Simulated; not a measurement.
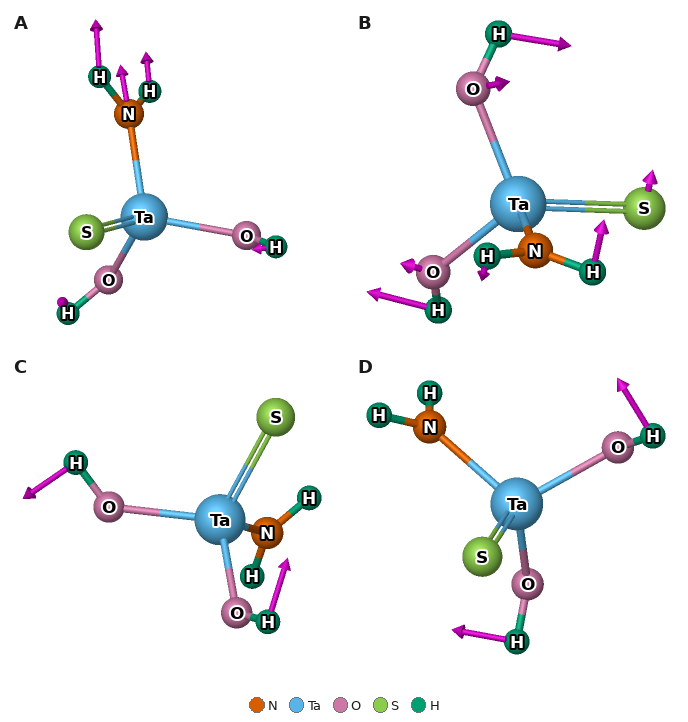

4 normal modes of one molecule or complex, as arrows. Charge 0, singlet. Harmonic vibrations computed with RKS PBE0-D4/def2-TZVP, core potentials on Ta at a stationary point of the same level.

**Match the panels to the wavenumbers 153 cm⁻¹, 304 cm⁻¹, 494 cm⁻¹, 683 cm⁻¹.**

A: 683 cm⁻¹
B: 153 cm⁻¹
C: 494 cm⁻¹, H–O–Ta bending
D: 304 cm⁻¹, a torsion or out-of-plane motion in which bond lengths and bond angles hardly change

The PBE0-D4/def2-TZVP vibrational analysis behind this (9 atoms in its input) took 80 s (wall time) on one NVIDIA H100 GPU, with 2 threads of AMD EPYC 7R13. The host and GPU were shared, and the program was a development build.
